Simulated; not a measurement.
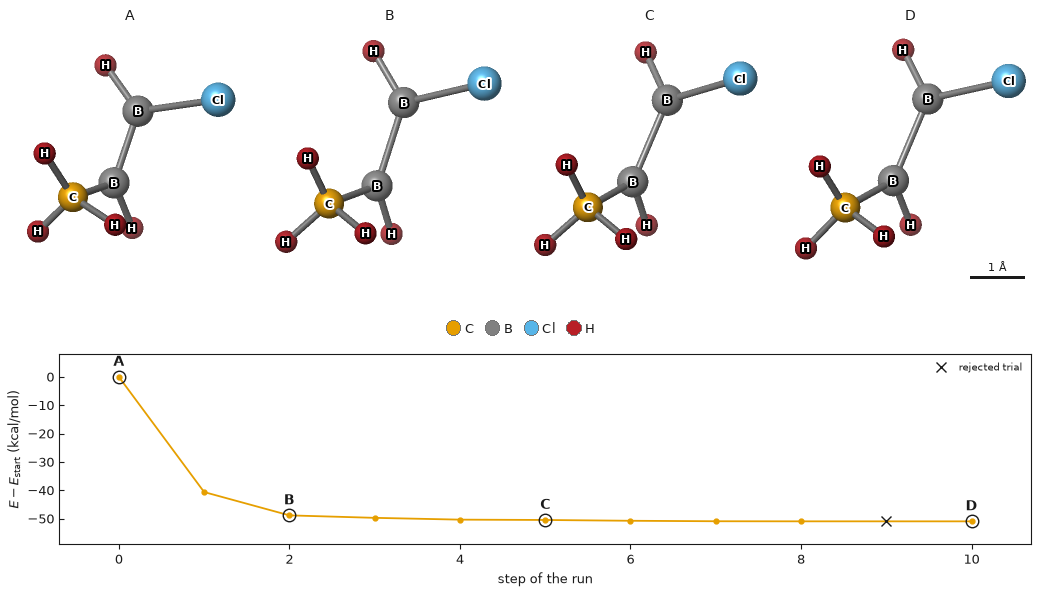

Frames of a relaxation of CH5B2Cl, marked on the history of the run. The picture is a ball-and-stick view, seen from a free direction.



All numbers below come from RKS PBE-D4/def2-SVP. (force threshold 0.03 eV/Å; at most 250 steps)

Q: Describe the path.

A: After 9 accepted moves (10 points after the start) the energy has fallen by 50.9 kcal/mol. Largest force component: 7.4 eV/Å at the start, 0.0093 eV/Å at the end. The line search rejected the trial step at point 9 of the run, counted from 0. The largest moves after the best rigid fit, 0.47 Å, are those of Cl and H atoms. By element the largest moves are H 0.47 Å, Cl 0.47 Å, B 0.32 Å, C 0.25 Å. Among the contacts that change: B–B 1.422 → 1.674 Å, B–C 1.401 → 1.567 Å, C–H 1.005 → 1.109 Å, B–H 1.299 → 1.227 Å. Bond angles that change, for instance: C–B–B 110.5° → 125.8°, B–C–H 99.1° → 114.0°, Cl–B–H 126.9° → 115.5°. Cost: 16 s on 2 threads of Arm Neoverse V1, with other jobs on the host. From step 0 to 2: the Cl atom moves most (0.35 Å), energy −48.8 kcal/mol. From step 2 to 5: an H atom moves most (0.35 Å), energy −1.62 kcal/mol. From step 5 to 10: the Cl atom moves most (0.24 Å), energy −0.48 kcal/mol.
